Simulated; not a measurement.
# Hf-Sc stack of (100) layers: lattice stability ahead of a resistivity run, part 2 of 3

The plan: relax Hf-Sc stack of (100) layers, check its phonons, and, if the lattice is stable, compute its Eliashberg function and ρ(T).

DFT LDA, scalar-relativistic, plane waves, PAW; PAW set soft_1.

So far: The structure; Rough relaxation.

### Step 3. Relaxation

The structure is brought to rest under this functional.

input.yaml reads:

```yaml
crystal:
  lattice:
    - [2.9684998476, 0.0, 0.0]
    - [0.0, 2.9684998476, 0.0]
    - [0.0, 0.0, 28.4434864415]
  atoms:
    - { symbol: Hf, position: [0.0, 0.0, 0.1982456346] }
    - { symbol: Sc, position: [0.5, 0.5, 0.2701125615] }
  periodic: [true, true, false]
kpoints:
  mp_grid: { grid: [10, 10, 1] }
hamiltonian:
  xc: lda
  pseudopotentials: { kind: paw, paw: { folder: soft_1 }, xc_functional: pbe }
scf:
  occupations: { method: gaussian, width: 0.1 }
output:
  forces: true
  stress: true
  eigenvalues: true
  write_density: true
  write_potential: true
  elf: true
  volumetric_format: npy
relax:
  adjacent_minimum: "off"
  f_tol: 0.005
  max_steps: 80
  cell: { stress_2d_tol: 0.02 }
```

Command:

```console
$ dft run input.yaml --threads 8 --pin off --max-ram 20480MiB --backend cpu --events-out ev --progress --plain --runs-dir out
```

Numbers of over 12 decimals in the logs are rounded to 6 here.

The log of the run:

```text
[the first part of the log is left out]
  E_xc         = -349.801429
  E_vxc        = -360.588374  (∫ρ·V_xc dr)
  E_paw        = -8397.826999  (= ΣΔE_a)
  E_vpaw       = -238.405385  (= ΣTr[D̂ρ^β])
  E_aug_tail   = 0.000135  (compensation charges beyond the density's cutoff)
  E_ewald      = 36373.103471
  E_core_change = 2.762011  (= ΣΔE_core)
  E_smearing   = -0.019151  (= −TS)
  E_closure    = -0.000000  (closes the sum)
  Σ components = -17564.680322   (vs F -17564.680322, Δ=0.00e0)
--- Forces (eV/Å), atoms counted from 1 ---
  atom   1  Hf     0.00000000     0.00000000     0.00060367
  atom   2  Sc    -0.00000000     0.00000000    -0.00051358
  max |Σ_I F_I| component: 9.01e-5 eV/Å
--- 2D stress c σ (N/m, compression-positive) ---
        0.002786       0.000000      -0.000000
        0.000000       0.002786       0.000000
       -0.000000       0.000000       0.000000
  P = ½ c Tr σ = 0.0028 N/m
--- Band table (eV; the first three rows and the last of 21) ---
[...]
--- Relaxed structure (3 steps of the walk, 2 accepted, 1 SCFs on fresh bases) ---
[...]
cell:  # Å, volume = 250.7191 Å³
    - [2.968946, 0.0, 0]
    - [0.0, 2.968946, 0.0]
    - [0, 0.0, 28.4434864415]
  atoms:
    - { symbol: Hf, position: [0, 0.0, 0.198349] }
    - { symbol: Sc, position: [0.5, 0.5, 0.270009] }
```

Elapsed: 8.8 s, on 8 threads of Arm Neoverse V2, shared host; peak memory 0.69 GiB.

Little changed from the start: no atom moved by 0.005 Å and no cell edge by 0.1 %.

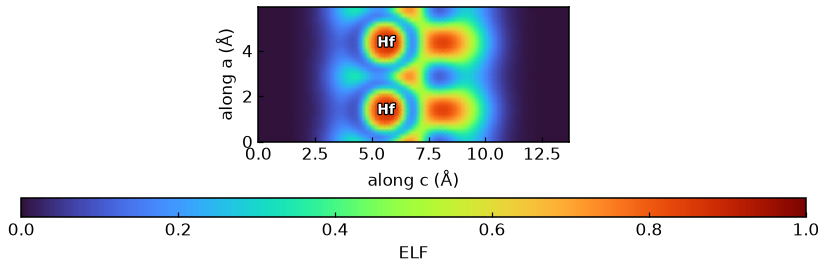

ELF in the ca plane at fractional y = 0.000, with atoms of Hf within 0.2 Å of it. It is the smooth field of the valence electrons, not physical close to the nuclei. The map starts off the cell's origin, so that atoms lie inside it. The far vacuum is left out of the map.

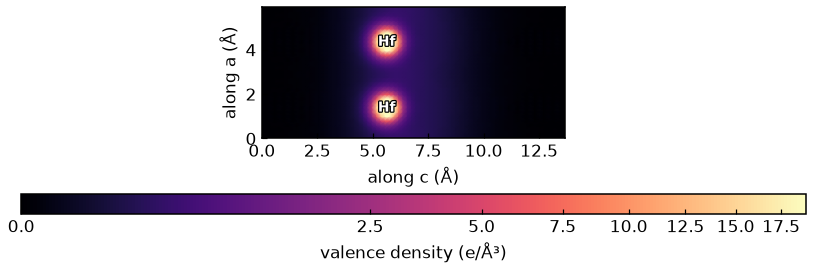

Valence density in the ca plane at fractional y = 0.000, with atoms of Hf within 0.2 Å of it. It is the smooth field of the valence electrons, not physical close to the nuclei. The map starts off the cell's origin, so that atoms lie inside it. The colour scale is stretched toward low values. The far vacuum is left out of the map.

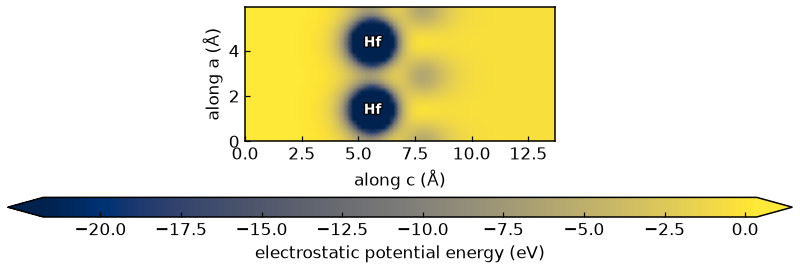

Electrostatic potential energy in the ca plane at fractional y = 0.000, with atoms of Hf within 0.2 Å of it. With pseudopotentials it is smooth inside the atoms' cores, unlike the true potential. The map starts off the cell's origin, so that atoms lie inside it. The far vacuum is left out of the map.

### Step 4. Relaxing tightly for phonons

Residual forces and stress shift phonon frequencies, so the cell is relaxed again, with tight thresholds and the mesh and smearing of this input.

input.yaml, the sections that differ from step 3:

```yaml
crystal:
  lattice:
    - [2.9689457081, 0.0, 0.0]
    - [0.0, 2.9689457081, 0.0]
    - [0.0, 0.0, 28.4434864415]
  atoms:
    - { symbol: Hf, position: [0.0, 0.0, 0.1983491968] }
    - { symbol: Sc, position: [0.5, 0.5, 0.2700089993] }
  periodic: [true, true, false]
scf:
  occupations: { method: methfessel_paxton, width: 0.2 }
relax:
  adjacent_minimum: "off"
  f_tol: 0.001
  max_steps: 60
  cell: { stress_2d_tol: 0.002 }
# kpoints, hamiltonian, output: as in step 3
```

The log of the run:

```text
[the first part of the log is left out]
  E_xc         = -349.811691
  E_vxc        = -360.601739  (∫ρ·V_xc dr)
  E_paw        = -8397.837649  (= ΣΔE_a)
  E_vpaw       = -238.426449  (= ΣTr[D̂ρ^β])
  E_aug_tail   = 0.000135  (compensation charges beyond the density's cutoff)
  E_ewald      = 36363.588808
  E_core_change = 2.762011  (= ΣΔE_core)
  E_smearing   = -0.003691  (= −TS)
  E_closure    = -0.000000  (closes the sum)
  Σ components = -17564.671225   (vs F -17564.671225, Δ=0.00e0)
--- Forces (eV/Å), atoms counted from 1 ---
  atom   1  Hf     0.00000000     0.00000000    -0.00008828
  atom   2  Sc    -0.00000000     0.00000000     0.00018197
  max |Σ_I F_I| component: 9.37e-5 eV/Å
--- 2D stress c σ (N/m, compression-positive) ---
        0.001389       0.000000       0.000000
        0.000000       0.001389       0.000000
        0.000000       0.000000       0.000000
  P = ½ c Tr σ = 0.0014 N/m
--- Band table (eV; the first three rows and the last of 21) ---
[...]
--- Relaxed structure (4 steps of the walk, 3 accepted, 1 SCFs on fresh bases) ---
[...]
cell:  # Å, volume = 250.8051 Å³
    - [2.969455, 0.0, 0]
    - [0.0, 2.969455, 0.0]
    - [0, 0.0, 28.4434864415]
  atoms:
    - { symbol: Hf, position: [0, 0.0, 0.198376] }
    - { symbol: Sc, position: [0.500000, 0.500000, 0.269982] }
```

Wall time 11 s (8 threads); peak memory 0.69 GiB; 82 s of CPU time.

Little changed from the start: no atom moved by 0.005 Å and no cell edge by 0.1 %.

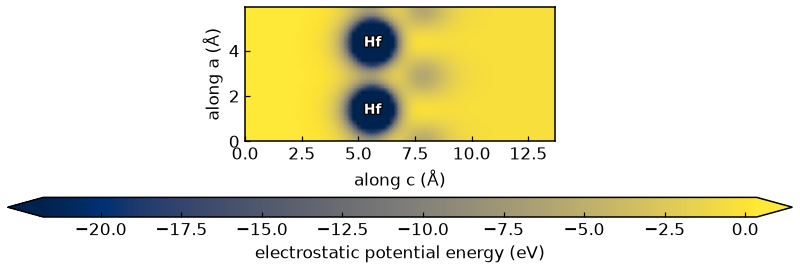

Electrostatic potential energy in the ca plane at fractional y = 0.000, with atoms of Hf within 0.2 Å of it. With pseudopotentials it is smooth inside the atoms' cores, unlike the true potential. The map starts off the cell's origin, so that atoms lie inside it. The far vacuum is left out of the map.

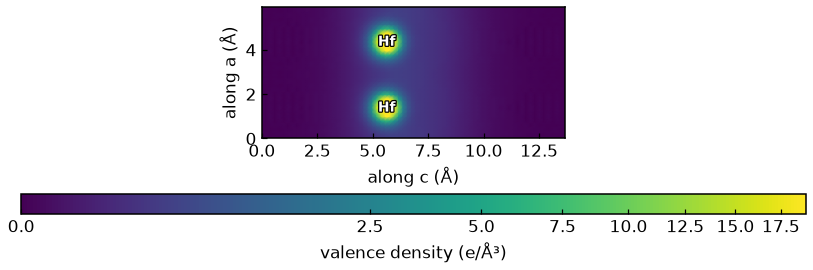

Valence density in the ca plane at fractional y = 0.000, with atoms of Hf within 0.2 Å of it. It is the smooth field of the valence electrons, not physical close to the nuclei. The map starts off the cell's origin, so that atoms lie inside it. The colour scale is stretched toward low values. The far vacuum is left out of the map.

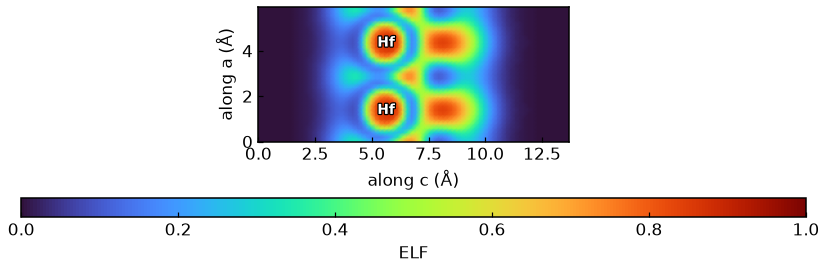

ELF in the ca plane at fractional y = 0.000, with atoms of Hf within 0.2 Å of it. It is the smooth field of the valence electrons, not physical close to the nuclei. The map starts off the cell's origin, so that atoms lie inside it. The far vacuum is left out of the map.

### Step 5. Phonons by linear response: q 2×2×1, k 6×6×1

Couplings are defined for a stable lattice alone, so phonons come first.

input.yaml, the sections that differ from step 4:

```yaml
crystal:
  lattice:
    - [2.9694554087, 0.0, 0.0]
    - [0.0, 2.9694554087, 0.0]
    - [0.0, 0.0, 28.4434864415]
  atoms:
    - { symbol: Hf, position: [0.0, 0.0, 0.1983762877] }
    - { symbol: Sc, position: [0.5, 0.5, 0.2699819084] }
  periodic: [true, true, false]
kpoints:
  mp_grid: { grid: [6, 6, 1] }
output:
  eigenvalues: true
phonons:
  method: dfpt
  qmesh: [2, 2, 1]
  temperatures: { t_max: 1000, t_step: 50 }
  qpath:
    path: [[0.0, 0.0, 0.0], [0.0, 0.5, 0.0], [0.5, 0.5, 0.0], [0.0, 0.0, 0.0]]
    npoints: 10
# hamiltonian, scf: as in step 4
# relax: removed
```

The log of the run:

```text
[...]
Crystal: 2 atoms, lattice volume = 250.805 Å³
Basis set: ecut = 420 eV, 4755 PW (Γ), exchange–correlation on 40×40×384 points (8 copies of the dense FFT grid, shifted against one another)
Bands: 23, of which v1, the nominal top of the filled ones, is band 19 counted from 1 (18 counted from 0)
Symmetry: 8 space group operations
k-points: 10 of 36
[...]
SCF iter   1: F=—  HF=-17567.626048 eV  |F-HF|=—  |Δ(HF+E_count)|=         —  Δρ=2.65e-2  dr2=1.25e1  ethr=3.10e-3  ⟨swp⟩=9.3  Hψ=1414  notcnv=0
[...]
SCF iter  17: F=-17564.682881 eV  HF=-17564.682881 eV  |F-HF|=1.13e-10  |Δ(HF+E_count)|=  6.91e-11  S|Δr|=    0.00e0  Δρ=2.73e-8  dr2=1.86e-12  ethr=1.00e-12  ⟨swp⟩=12.0  Hψ=1900  notcnv=0
SCF 1 converged in 17 iterations: F = -17564.682881 eV  dr2 = 1.86e-12
[...]
phonons: the bands overlap, so this run is a metal and interpolates without the dipole-dipole term. If the crystal is really an insulator or semiconductor, its LO-TO splitting is missing
NSCF: frozen V_eff on 10 k-points
[...]
DFPT response loops at q = (0, 0, 0) (fractional): preconditioner auto → none (partly filled bands, converged f_vac=0.760); β = 0.50; Broyden in place of MSR1
[...]
SCF converged after 17 iterations
Stability not checked: this state was not tested for a lower state beside it, because cold or Methfessel-Paxton smearing, or corrected tetrahedra, fill the levels in a way that the test cannot read (fill_not_monotonic; see scf.lower_state_search)
Free energy (F): -17564.682881 eV
[...]
Internal energy: -17564.668893 eV  (E = F + TS)
E sigma→0 (E₀):  -17564.679384 eV
Entropy (-TS):   -0.013988 eV (-6.994 meV/atom)
Fermi energy:    -3.892092 eV
[...]
--- Band table (eV; the first three rows and the last of 10) ---
  k-point 0: bands = [... 15 lower, -9.1829, -6.7496, -5.2582, -4.1978, -3.3742, -3.0574, -1.2830, -1.2830]
  k-point 1: bands = [... 15 lower, -8.5053, -6.2628, -4.7779, -4.0257, -3.3773, -2.6430, -1.5267, -1.2407]
  k-point 2: bands = [... 15 lower, -7.0475, -5.5952, -3.9512, -3.6309, -3.3182, -2.1299, -1.4145, -1.3799]
  k-point 9: bands = [... 15 lower, -6.2335, -5.3656, -4.5855, -4.5855, -1.3714, -1.3714, -0.3135, 0.1151]
--- Phonons (Γ-DFPT): 4 representative perturbations + reference (Σ response iterations 19) ---
  ASR residual: 2.414e-5 → 0.000e0 eV/Å²; symmetrization residual: 1.338e-5 eV/Å²
  ASR residual per site (eV/Å²): 1.34e-5 2.41e-5
  Γ frequencies (cm⁻¹): 0.00 0.00 0.00 146.60 146.60 236.91
--- Phonons (arbitrary-q DFPT): 3 irreducible q on the 2×2×1 mesh ---
  q = [0.0000, 0.0000, 0.0000] (star 1, of the zone-centre solve; hermiticity 3.61e-6, symmetrization 1.13e-11): -0.00 -0.00 0.00 146.60 146.60 236.91
  q = [0.0000, -0.5000, 0.0000] (star 2, 6 solved perturbations on 16 of 36 k-point pairs; hermiticity 1.17e-6, symmetrization 3.80e-8): 33.18 56.22 71.27 102.22 185.29 239.90
  q = [-0.5000, -0.5000, 0.0000] (star 1, 4 solved perturbations in 52 linear systems a pass and spin channel, the states on 16 of 36 k-point pairs; hermiticity 3.95e-7, symmetrization 1.40e-9): -22.03 137.56 137.56 145.45 273.51 273.51
  sum rule: each row above includes the acoustic sum rule's correction from the zone centre's row sums; it moved no ω² by more than (0.38 cm⁻¹)²
  mesh force constants: q→R imaginary residual 1.94e-17; ASR residual 2.414e-5 → 0.000e0 eV/Å²; symmetrization residual 2.665e-15 eV/Å²
  interpolated dispersion: 31 rows × 6 modes
  density of states and harmonic sums: on the 22×22×1 q-mesh, interpolated from the force constants of a 2×2×1 supercell (no non-analytic term)
  largest difference from the sums on the solved wave vectors: F 1.03e-1 eV, S 1.40e-4 and C_V 3.63e-5 eV/K
  zero-point energy: 0.046486 eV/cell   skipped modes (ω ≤ 0): 50, of them read as no rigid motion or as one in doubt: 47 (5.723e-1 modes/cell left out, lowest -39.81 cm⁻¹)   left out of the sums: 9.64e-2 of the cell's modes: C_V's classical limit lies that fraction below 3 k_B per atom; for a crystal, a wire or a layer, F and S can be off by more, and a phonons.interpolated_qmesh denser along its periods is the remedy for the sampling
```

The job ended after 26 s (8 threads; peak memory 0.95 GiB).

Reading the cycles: dr2 is the Hartree energy of the density residual (eV), the measure of convergence; HF is the Harris–Foulkes estimate of the energy, which meets the free energy F at convergence.

This step gave:

```yaml
share_of_imaginary_modes_in_the_plain_interpolation_between_solved_wavevectors: 0.0923
highest_frequency_solved_or_plainly_interpolated: 273.5 cm⁻¹
```

Solved on the 2×2×1 mesh alone; all other wavevectors are interpolated. The phonon branches at the labelled points (cm⁻¹):

```
point  branch 1  branch 2  branch 3  branch 4  branch 5  branch 6
    Γ         0         0         0       147       147       237
    X        33        56        71       102       185       240
    M       -22       138       138       145       274       274
    Γ         0         0         0       147       147       237
```

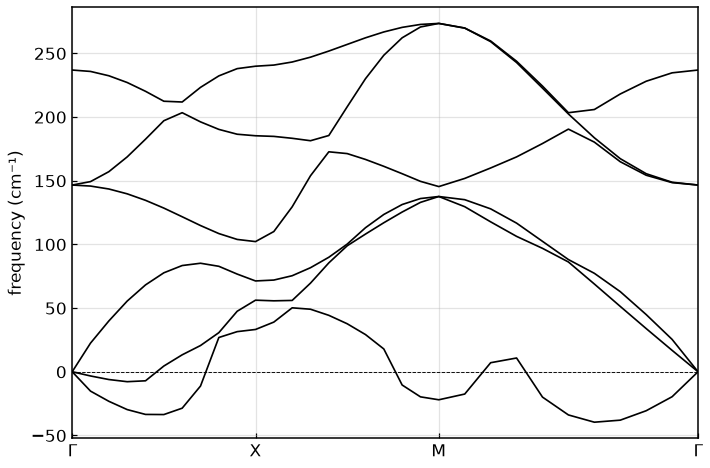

Phonon branches along the path.

Lowest modes at the softest wavevector of the mesh. Modes at q = (0.500, 0.500, 0.000), with each element's share of the kinetic energy (negative means imaginary):

```
mode  frequency (cm⁻¹)  Hf %  Sc %
   1             -22.0   100     0
   2             137.6    98     2
   3             137.6    98     2
   4             145.4     0   100
   5             273.5     2    98
   6             273.5     2    98
```

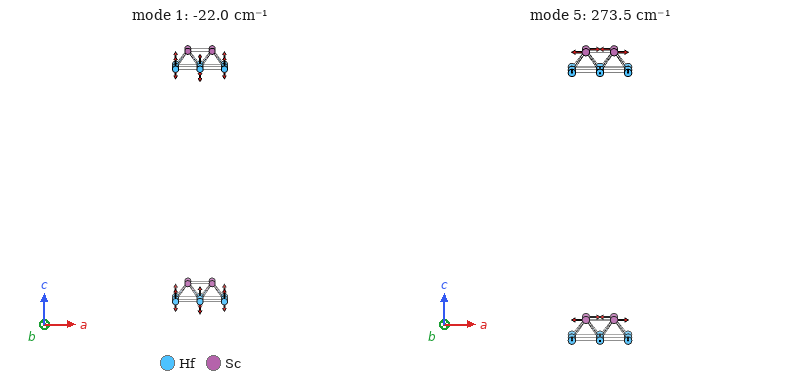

Displacement patterns of modes 1 and 5 at q = (0.500, 0.500, 0.000); arrows are exaggerated. 2×2×2 cells are drawn. Some periodic images of atoms are drawn too.

Among the solved wavevectors the lowest mode, translations apart, is -22 cm⁻¹, imaginary.

(Continued in part 3 of 3.)

[Logs are printed without paths, hosts, clocks, repeated set-up lines and the standing remarks that a program may print on its own settings, such as how far it seeks lower states.]

[Hosts, paths, dates, database ids (printed as entryN), source tags and the programs' standing remarks are cut or masked in the printed files.]
